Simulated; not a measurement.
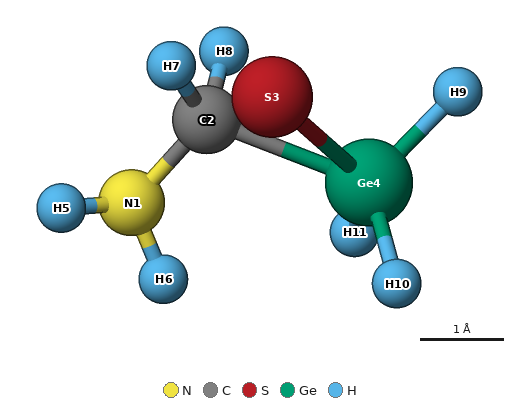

Figure 1. The input geometry (ball-and-stick view, seen at a tilt; atoms are numbered from 1 in the order of the input). Sticks mark near contacts. Bond lengths as drawn: C–Ge 2.10 Å, C–H 1.11 to 1.15 Å, C–N 1.40 Å, Ge–H 1.53 to 1.58 Å, Ge–S 2.60 Å and H–N 1.02 Å.

# Molecular dynamics of CH7GeNS (part 1 of 3)

CH7GeNS, computed with RKS B3LYP-D4/def2-SVP.

It belongs to a series of runs on one base structure; here: dynamics from the highest image of the converged band. Figures and captions count atoms from 1; the log counts them from 0 in places.

Output:
```
Engine: dft, x86_64-unknown-linux-gnu
Functional definition: B3LYP
  parameter a0 = 0.2
  parameter ax = 0.72
  parameter ac = 0.81
  exchange = (1 - a0 - ax)*slater_x + ax*b88_x + a0*exact_x
  correlation = (1 - ac)*vwn_rpa_c + ac*lyp_c
1222 factors; integrals over basis functions are off by at most 3.5e-4 eV
mean field evaluation 1: about -69975.2205 eV, gradient 5.1e1 eV
mean field evaluation 2: about -69954.4668 eV, gradient 9.8e1 eV
mean field evaluation 4: about -69980.5713 eV, gradient 5.2e0 eV
mean field evaluation 8: about -69980.6648 eV, gradient 2.1e-1 eV
mean field evaluation 16: about -69980.6649 eV, gradient 2.6e-5 eV
mean field -69980.66492067 eV, -2571.7420012363 hartree, gradient 2.6e-5 eV, S^2 0.000000; 0 other end points of the search recorded, 0 dependent functions left out
the calculation of the forces begins
reference -69980.66517972 eV, -2571.7420107563 hartree; 34, 34 occupied and 79, 79 virtual orbitals, 1222 factors
md step     0: t =     0.00 fs  T =   300.0 K  F+E_penalty+E_count = -69981.07573330 eV  E_kin = 0.349002 eV  conserved = -69980.72673131 eV  (29 SCF iters)
these checks for a lower state are left out or cut short: starts, cluster_reference, orbital_swaps, neighbouring_geometries, increment
1222 factors; integrals over basis functions are off by at most 3.4e-4 eV
mean field -69980.65772081 eV, -2571.7417366462 hartree, gradient 7.4e-5 eV, S^2 0.000000; 0 other end points of the search recorded, 0 dependent functions left out
the calculation of the forces begins
reference -69980.65798025 eV, -2571.7417461805 hartree; 34, 34 occupied and 79, 79 virtual orbitals, 1222 factors
md step     1: t =     0.50 fs  T =   293.8 K  F+E_penalty+E_count = -69981.06833189 eV  E_kin = 0.341757 eV  conserved = -69980.72657492 eV  (29 SCF iters, 3 dispersion substeps)
[... from here on the SCF iterations and repeated set-up lines of each step are left out, up to the last step ...]
md step     2: t =     1.00 fs  T =   276.8 K  F+E_penalty+E_count = -69981.04827587 eV  E_kin = 0.322028 eV  conserved = -69980.72624753 eV  (29 SCF iters, 3 dispersion substeps)
md step     3: t =     1.50 fs  T =   253.3 K  F+E_penalty+E_count = -69981.02059419 eV  E_kin = 0.294720 eV  conserved = -69980.72587371 eV  (29 SCF iters, 3 dispersion substeps)
md step     4: t =     2.00 fs  T =   228.3 K  F+E_penalty+E_count = -69980.99112763 eV  E_kin = 0.265562 eV  conserved = -69980.72556529 eV  (29 SCF iters, 3 dispersion substeps)
md step     5: t =     2.50 fs  T =   205.7 K  F+E_penalty+E_count = -69980.96474532 eV  E_kin = 0.239348 eV  conserved = -69980.72539711 eV  (29 SCF iters, 3 dispersion substeps)
md step     6: t =     3.00 fs  T =   188.0 K  F+E_penalty+E_count = -69980.94412090 eV  E_kin = 0.218721 eV  conserved = -69980.72540010 eV  (30 SCF iters, 3 dispersion substeps)
md step     7: t =     3.50 fs  T =   175.1 K  F+E_penalty+E_count = -69980.92923530 eV  E_kin = 0.203678 eV  conserved = -69980.72555699 eV  (30 SCF iters, 3 dispersion substeps)
md step     8: t =     4.00 fs  T =   164.9 K  F+E_penalty+E_count = -69980.91766952 eV  E_kin = 0.191867 eV  conserved = -69980.72580228 eV  (30 SCF iters, 3 dispersion substeps)
md step     9: t =     4.50 fs  T =   154.4 K  F+E_penalty+E_count = -69980.90566695 eV  E_kin = 0.179636 eV  conserved = -69980.72603139 eV  (31 SCF iters, 3 dispersion substeps)
md step    10: t =     5.00 fs  T =   140.7 K  F+E_penalty+E_count = -69980.88980983 eV  E_kin = 0.163687 eV  conserved = -69980.72612242 eV  (30 SCF iters, 3 dispersion substeps)
md step    11: t =     5.50 fs  T =   122.9 K  F+E_penalty+E_count = -69980.86890931 eV  E_kin = 0.142924 eV  conserved = -69980.72598570 eV  (30 SCF iters, 3 dispersion substeps)
md step    12: t =     6.00 fs  T =   102.9 K  F+E_penalty+E_count = -69980.84531405 eV  E_kin = 0.119681 eV  conserved = -69980.72563333 eV  (31 SCF iters, 3 dispersion substeps)
md step    13: t =     6.50 fs  T =    85.4 K  F+E_penalty+E_count = -69980.82460992 eV  E_kin = 0.099391 eV  conserved = -69980.72521870 eV  (28 SCF iters, 3 dispersion substeps)
md step    14: t =     7.00 fs  T =    75.8 K  F+E_penalty+E_count = -69980.81321291 eV  E_kin = 0.088239 eV  conserved = -69980.72497419 eV  (28 SCF iters, 3 dispersion substeps)
md step    15: t =     7.50 fs  T =    77.2 K  F+E_penalty+E_count = -69980.81486413 eV  E_kin = 0.089811 eV  conserved = -69980.72505327 eV  (28 SCF iters, 3 dispersion substeps)
md step    16: t =     8.00 fs  T =    88.5 K  F+E_penalty+E_count = -69980.82835751 eV  E_kin = 0.102949 eV  conserved = -69980.72540839 eV  (28 SCF iters, 3 dispersion substeps)
md step    17: t =     8.50 fs  T =   105.2 K  F+E_penalty+E_count = -69980.84823877 eV  E_kin = 0.122405 eV  conserved = -69980.72583330 eV  (30 SCF iters, 3 dispersion substeps)
md step    18: t =     9.00 fs  T =   121.8 K  F+E_penalty+E_count = -69980.86786805 eV  E_kin = 0.141745 eV  conserved = -69980.72612324 eV  (30 SCF iters, 3 dispersion substeps)
md step    19: t =     9.50 fs  T =   134.4 K  F+E_penalty+E_count = -69980.88255834 eV  E_kin = 0.156368 eV  conserved = -69980.72619002 eV  (30 SCF iters, 3 dispersion substeps)
md step    20: t =    10.00 fs  T =   141.8 K  F+E_penalty+E_count = -69980.89103425 eV  E_kin = 0.164969 eV  conserved = -69980.72606503 eV  (30 SCF iters, 3 dispersion substeps)
md step    21: t =    10.50 fs  T =   145.5 K  F+E_penalty+E_count = -69980.89506278 eV  E_kin = 0.169225 eV  conserved = -69980.72583763 eV  (30 SCF iters, 3 dispersion substeps)
md step    22: t =    11.00 fs  T =   148.3 K  F+E_penalty+E_count = -69980.89811145 eV  E_kin = 0.172511 eV  conserved = -69980.72560094 eV  (31 SCF iters, 3 dispersion substeps)
md step    23: t =    11.50 fs  T =   153.4 K  F+E_penalty+E_count = -69980.90387399 eV  E_kin = 0.178447 eV  conserved = -69980.72542664 eV  (31 SCF iters, 3 dispersion substeps)
md step    24: t =    12.00 fs  T =   163.1 K  F+E_penalty+E_count = -69980.91508201 eV  E_kin = 0.189718 eV  conserved = -69980.72536392 eV  (31 SCF iters, 3 dispersion substeps)
md step    25: t =    12.50 fs  T =   178.2 K  F+E_penalty+E_count = -69980.93269167 eV  E_kin = 0.207253 eV  conserved = -69980.72543850 eV  (29 SCF iters, 3 dispersion substeps)
md step    26: t =    13.00 fs  T =   197.6 K  F+E_penalty+E_count = -69980.95548368 eV  E_kin = 0.229839 eV  conserved = -69980.72564425 eV  (29 SCF iters, 3 dispersion substeps)
md step    27: t =    13.50 fs  T =   218.6 K  F+E_penalty+E_count = -69980.98020268 eV  E_kin = 0.254272 eV  conserved = -69980.72593051 eV  (28 SCF iters, 3 dispersion substeps)
md step    28: t =    14.00 fs  T =   237.4 K  F+E_penalty+E_count = -69981.00241178 eV  E_kin = 0.276215 eV  conserved = -69980.72619728 eV  (29 SCF iters, 3 dispersion substeps)
md step    29: t =    14.50 fs  T =   250.8 K  F+E_penalty+E_count = -69981.01808554 eV  E_kin = 0.291766 eV  conserved = -69980.72631945 eV  (29 SCF iters, 3 dispersion substeps)
md step    30: t =    15.00 fs  T =   257.3 K  F+E_penalty+E_count = -69981.02552107 eV  E_kin = 0.299312 eV  conserved = -69980.72620915 eV  (29 SCF iters, 3 dispersion substeps)
md step    31: t =    15.50 fs  T =   258.5 K  F+E_penalty+E_count = -69981.02659462 eV  E_kin = 0.300701 eV  conserved = -69980.72589367 eV  (29 SCF iters, 3 dispersion substeps)
md step    32: t =    16.00 fs  T =   258.5 K  F+E_penalty+E_count = -69981.02624217 eV  E_kin = 0.300703 eV  conserved = -69980.72553875 eV  (29 SCF iters, 3 dispersion substeps)
md step    33: t =    16.50 fs  T =   261.8 K  F+E_penalty+E_count = -69981.02991076 eV  E_kin = 0.304553 eV  conserved = -69980.72535737 eV  (30 SCF iters, 3 dispersion substeps)
md step    34: t =    17.00 fs  T =   270.7 K  F+E_penalty+E_count = -69981.04038383 eV  E_kin = 0.314934 eV  conserved = -69980.72544986 eV  (31 SCF iters, 3 dispersion substeps)
md step    35: t =    17.50 fs  T =   284.2 K  F+E_penalty+E_count = -69981.05629059 eV  E_kin = 0.330563 eV  conserved = -69980.72572710 eV  (30 SCF iters, 3 dispersion substeps)
md step    36: t =    18.00 fs  T =   298.6 K  F+E_penalty+E_count = -69981.07340536 eV  E_kin = 0.347411 eV  conserved = -69980.72599414 eV  (30 SCF iters, 3 dispersion substeps)
md step    37: t =    18.50 fs  T =   310.7 K  F+E_penalty+E_count = -69981.08755479 eV  E_kin = 0.361456 eV  conserved = -69980.72609886 eV  (31 SCF iters, 3 dispersion substeps)
md step    38: t =    19.00 fs  T =   318.9 K  F+E_penalty+E_count = -69981.09696620 eV  E_kin = 0.370955 eV  conserved = -69980.72601079 eV  (30 SCF iters, 3 dispersion substeps)
md step    39: t =    19.50 fs  T =   324.1 K  F+E_penalty+E_count = -69981.10284977 eV  E_kin = 0.377055 eV  conserved = -69980.72579455 eV  (31 SCF iters, 3 dispersion substeps)
md step    40: t =    20.00 fs  T =   329.2 K  F+E_penalty+E_count = -69981.10848643 eV  E_kin = 0.382939 eV  conserved = -69980.72554748 eV  (30 SCF iters, 3 dispersion substeps)
md step    41: t =    20.50 fs  T =   337.3 K  F+E_penalty+E_count = -69981.11773194 eV  E_kin = 0.392379 eV  conserved = -69980.72535324 eV  (30 SCF iters, 3 dispersion substeps)
md step    42: t =    21.00 fs  T =   351.1 K  F+E_penalty+E_count = -69981.13367658 eV  E_kin = 0.408413 eV  conserved = -69980.72526359 eV  (30 SCF iters, 3 dispersion substeps)
md step    43: t =    21.50 fs  T =   371.8 K  F+E_penalty+E_count = -69981.15778560 eV  E_kin = 0.432488 eV  conserved = -69980.72529734 eV  (30 SCF iters, 3 dispersion substeps)
md step    44: t =    22.00 fs  T =   399.0 K  F+E_penalty+E_count = -69981.18956848 eV  E_kin = 0.464124 eV  conserved = -69980.72544491 eV  (30 SCF iters, 3 dispersion substeps)
md step    45: t =    22.50 fs  T =   430.7 K  F+E_penalty+E_count = -69981.22673616 eV  E_kin = 0.501067 eV  conserved = -69980.72566875 eV  (30 SCF iters, 3 dispersion substeps)
md step    46: t =    23.00 fs  T =   464.1 K  F+E_penalty+E_count = -69981.26583042 eV  E_kin = 0.539929 eV  conserved = -69980.72590191 eV  (30 SCF iters, 3 dispersion substeps)
md step    47: t =    23.50 fs  T =   496.2 K  F+E_penalty+E_count = -69981.30331590 eV  E_kin = 0.577260 eV  conserved = -69980.72605574 eV  (30 SCF iters, 3 dispersion substeps)
md step    48: t =    24.00 fs  T =   525.2 K  F+E_penalty+E_count = -69981.33698786 eV  E_kin = 0.610942 eV  conserved = -69980.72604626 eV  (30 SCF iters, 3 dispersion substeps)
md step    49: t =    24.50 fs  T =   551.3 K  F+E_penalty+E_count = -69981.36723036 eV  E_kin = 0.641381 eV  conserved = -69980.72584979 eV  (30 SCF iters, 3 dispersion substeps)
md step    50: t =    25.00 fs  T =   577.4 K  F+E_penalty+E_count = -69981.39729373 eV  E_kin = 0.671740 eV  conserved = -69980.72555348 eV  (29 SCF iters, 3 dispersion substeps)
md step    51: t =    25.50 fs  T =   607.4 K  F+E_penalty+E_count = -69981.43189779 eV  E_kin = 0.706560 eV  conserved = -69980.72533755 eV  (29 SCF iters, 3 dispersion substeps)
md step    52: t =    26.00 fs  T =   644.0 K  F+E_penalty+E_count = -69981.47451058 eV  E_kin = 0.749152 eV  conserved = -69980.72535894 eV  (29 SCF iters, 3 dispersion substeps)
md step    53: t =    26.50 fs  T =   687.2 K  F+E_penalty+E_count = -69981.52502269 eV  E_kin = 0.799398 eV  conserved = -69980.72562508 eV  (29 SCF iters, 3 dispersion substeps)
md step    54: t =    27.00 fs  T =   733.8 K  F+E_penalty+E_count = -69981.57963787 eV  E_kin = 0.853653 eV  conserved = -69980.72598438 eV  (29 SCF iters, 3 dispersion substeps)
md step    55: t =    27.50 fs  T =   779.5 K  F+E_penalty+E_count = -69981.63309563 eV  E_kin = 0.906846 eV  conserved = -69980.72624939 eV  (28 SCF iters, 3 dispersion substeps)
md step    56: t =    28.00 fs  T =   821.1 K  F+E_penalty+E_count = -69981.68148924 eV  E_kin = 0.955171 eV  conserved = -69980.72631858 eV  (28 SCF iters, 3 dispersion substeps)
md step    57: t =    28.50 fs  T =   857.6 K  F+E_penalty+E_count = -69981.72386572 eV  E_kin = 0.997660 eV  conserved = -69980.72620552 eV  (28 SCF iters, 3 dispersion substeps)
md step    58: t =    29.00 fs  T =   890.6 K  F+E_penalty+E_count = -69981.76210413 eV  E_kin = 1.036112 eV  conserved = -69980.72599178 eV  (27 SCF iters, 3 dispersion substeps)
md step    59: t =    29.50 fs  T =   923.1 K  F+E_penalty+E_count = -69981.79970330 eV  E_kin = 1.073933 eV  conserved = -69980.72577030 eV  (28 SCF iters, 3 dispersion substeps)
md step    60: t =    30.00 fs  T =   958.2 K  F+E_penalty+E_count = -69981.84032117 eV  E_kin = 1.114706 eV  conserved = -69980.72561469 eV  (28 SCF iters, 3 dispersion substeps)
md step    61: t =    30.50 fs  T =   998.0 K  F+E_penalty+E_count = -69981.88657412 eV  E_kin = 1.161003 eV  conserved = -69980.72557114 eV  (30 SCF iters, 3 dispersion substeps)
md step    62: t =    31.00 fs  T =  1043.2 K  F+E_penalty+E_count = -69981.93927015 eV  E_kin = 1.213613 eV  conserved = -69980.72565752 eV  (31 SCF iters, 3 dispersion substeps)
md step    63: t =    31.50 fs  T =  1092.8 K  F+E_penalty+E_count = -69981.99711971 eV  E_kin = 1.271259 eV  conserved = -69980.72586097 eV  (31 SCF iters, 3 dispersion substeps)
md step    64: t =    32.00 fs  T =  1144.0 K  F+E_penalty+E_count = -69982.05697368 eV  E_kin = 1.330842 eV  conserved = -69980.72613120 eV  (31 SCF iters, 3 dispersion substeps)
md step    65: t =    32.50 fs  T =  1193.4 K  F+E_penalty+E_count = -69982.11466647 eV  E_kin = 1.388288 eV  conserved = -69980.72637880 eV  (31 SCF iters, 3 dispersion substeps)
md step    66: t =    33.00 fs  T =  1237.8 K  F+E_penalty+E_count = -69982.16645802 eV  E_kin = 1.439967 eV  conserved = -69980.72649092 eV  (32 SCF iters, 3 dispersion substeps)
md step    67: t =    33.50 fs  T =  1276.0 K  F+E_penalty+E_count = -69982.21079820 eV  E_kin = 1.484424 eV  conserved = -69980.72637461 eV  (32 SCF iters, 3 dispersion substeps)
md step    68: t =    34.00 fs  T =  1309.8 K  F+E_penalty+E_count = -69982.24970919 eV  E_kin = 1.523686 eV  conserved = -69980.72602342 eV  (31 SCF iters, 3 dispersion substeps)
md step    69: t =    34.50 fs  T =  1343.7 K  F+E_penalty+E_count = -69982.28878013 eV  E_kin = 1.563213 eV  conserved = -69980.72556677 eV  (30 SCF iters, 3 dispersion substeps)
md step    70: t =    35.00 fs  T =  1383.9 K  F+E_penalty+E_count = -69982.33512305 eV  E_kin = 1.609891 eV  conserved = -69980.72523194 eV  (30 SCF iters, 3 dispersion substeps)
md step    71: t =    35.50 fs  T =  1434.4 K  F+E_penalty+E_count = -69982.39392837 eV  E_kin = 1.668720 eV  conserved = -69980.72520826 eV  (30 SCF iters, 3 dispersion substeps)
md step    72: t =    36.00 fs  T =  1495.8 K  F+E_penalty+E_count = -69982.46563421 eV  E_kin = 1.740122 eV  conserved = -69980.72551258 eV  (30 SCF iters, 3 dispersion substeps)
md step    73: t =    36.50 fs  T =  1564.2 K  F+E_penalty+E_count = -69982.54565422 eV  E_kin = 1.819670 eV  conserved = -69980.72598467 eV  (31 SCF iters, 3 dispersion substeps)
md step    74: t =    37.00 fs  T =  1633.5 K  F+E_penalty+E_count = -69982.62675291 eV  E_kin = 1.900343 eV  conserved = -69980.72640994 eV  (31 SCF iters, 3 dispersion substeps)
md step    75: t =    37.50 fs  T =  1698.3 K  F+E_penalty+E_count = -69982.70230170 eV  E_kin = 1.975653 eV  conserved = -69980.72664829 eV  (31 SCF iters, 3 dispersion substeps)
md step    76: t =    38.00 fs  T =  1755.1 K  F+E_penalty+E_count = -69982.76849979 eV  E_kin = 2.041825 eV  conserved = -69980.72667475 eV  (31 SCF iters, 3 dispersion substeps)
md step    77: t =    38.50 fs  T =  1803.7 K  F+E_penalty+E_count = -69982.82486448 eV  E_kin = 2.098318 eV  conserved = -69980.72654617 eV  (31 SCF iters, 3 dispersion substeps)
md step    78: t =    39.00 fs  T =  1845.6 K  F+E_penalty+E_count = -69982.87341587 eV  E_kin = 2.147067 eV  conserved = -69980.72634934 eV  (29 SCF iters, 3 dispersion substeps)
md step    79: t =    39.50 fs  T =  1883.5 K  F+E_penalty+E_count = -69982.91731434 eV  E_kin = 2.191146 eV  conserved = -69980.72616830 eV  (28 SCF iters, 3 dispersion substeps)
md step    80: t =    40.00 fs  T =  1919.9 K  F+E_penalty+E_count = -69982.95950540 eV  E_kin = 2.233438 eV  conserved = -69980.72606694 eV  (28 SCF iters, 3 dispersion substeps)
md step    81: t =    40.50 fs  T =  1956.1 K  F+E_penalty+E_count = -69983.00167089 eV  E_kin = 2.275590 eV  conserved = -69980.72608119 eV  (30 SCF iters, 3 dispersion substeps)
md step    82: t =    41.00 fs  T =  1992.0 K  F+E_penalty+E_count = -69983.04364134 eV  E_kin = 2.317429 eV  conserved = -69980.72621280 eV  (28 SCF iters, 3 dispersion substeps)
md step    83: t =    41.50 fs  T =  2026.0 K  F+E_penalty+E_count = -69983.08338798 eV  E_kin = 2.356967 eV  conserved = -69980.72642068 eV  (28 SCF iters, 3 dispersion substeps)
md step    84: t =    42.00 fs  T =  2055.4 K  F+E_penalty+E_count = -69983.11770077 eV  E_kin = 2.391079 eV  conserved = -69980.72662209 eV  (28 SCF iters, 3 dispersion substeps)
md step    85: t =    42.50 fs  T =  2077.5 K  F+E_penalty+E_count = -69983.14352138 eV  E_kin = 2.416813 eV  conserved = -69980.72670852 eV  (30 SCF iters, 3 dispersion substeps)
these checks for a lower state are left out or cut short: starts, cluster_reference, orbital_swaps, neighbouring_geometries, increment
1222 factors; integrals over basis functions are off by at most 1.5e-3 eV
mean field -69982.74338956 eV, -2571.8183835591 hartree, gradient 8.7e-6 eV, S^2 0.000000; 0 other end points of the search recorded, 0 dependent functions left out
the calculation of the forces begins
reference -69982.74364954 eV, -2571.8183931132 hartree; 34, 34 occupied and 79, 79 virtual orbitals, 1222 factors
1222 factors; integrals over basis functions are off by at most 1.5e-3 eV
mean field evaluation 576: about -69982.7434 eV, gradient 1.9e-3 eV
mean field -69982.74338956 eV, -2571.8183835591 hartree, gradient 8.7e-6 eV, S^2 0.000000; 1 other end points of the search recorded, 0 dependent functions left out
the calculation of the forces begins
reference -69982.74364954 eV, -2571.8183931132 hartree; 34, 34 occupied and 79, 79 virtual orbitals, 1222 factors
md step    86: t =    43.00 fs  T =  2091.4 K  F+E_penalty+E_count = -69983.15961300 eV  E_kin = 2.433016 eV  conserved = -69980.72659650 eV  (30 SCF iters, 3 dispersion substeps)
```

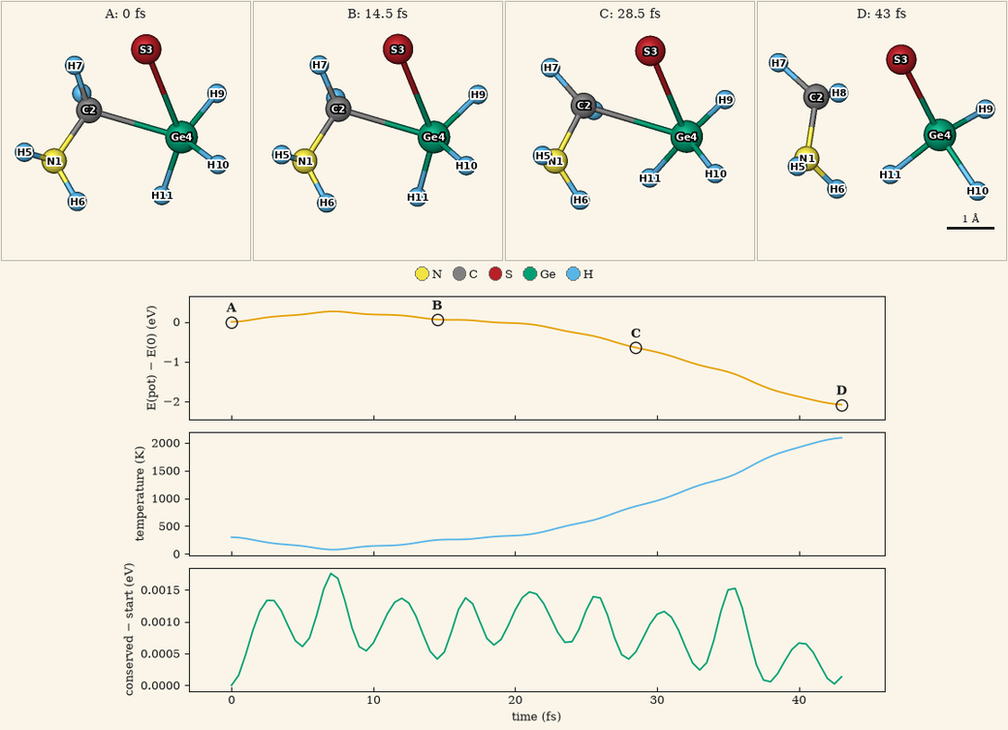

Figure 2. Frames of the molecular dynamics (ball-and-stick, seen at an oblique angle) above the curves, on which the letters mark them. The trajectory kept here has 87 frames over 43 fs. The temperature starts at 300 K, ranges from 76 to 2091 K and averages 1204 K over the second half. The potential energy ends 2.084 eV below its first value. The conserved quantity stays within 0.0018 eV. After an unweighted best fit of the last frame on the first, the root-mean-square displacement is 0.58 Å, and H7 has moved furthest (1.16 Å).

The B3LYP-D4/def2-SVP dynamics run behind this (11 atoms in its input) took 5.7 min of wall time on 2 threads of Intel Xeon Platinum 8259CL (Skylake/Cascade Lake), with a peak memory of 0.3 GiB. Launch command: `dft run input.yaml --threads 2 --pin off --max-ram 3072MiB --backend cpu --events-out ev --progress --plain --runs-dir out`. The host was shared, and the program was a development build.
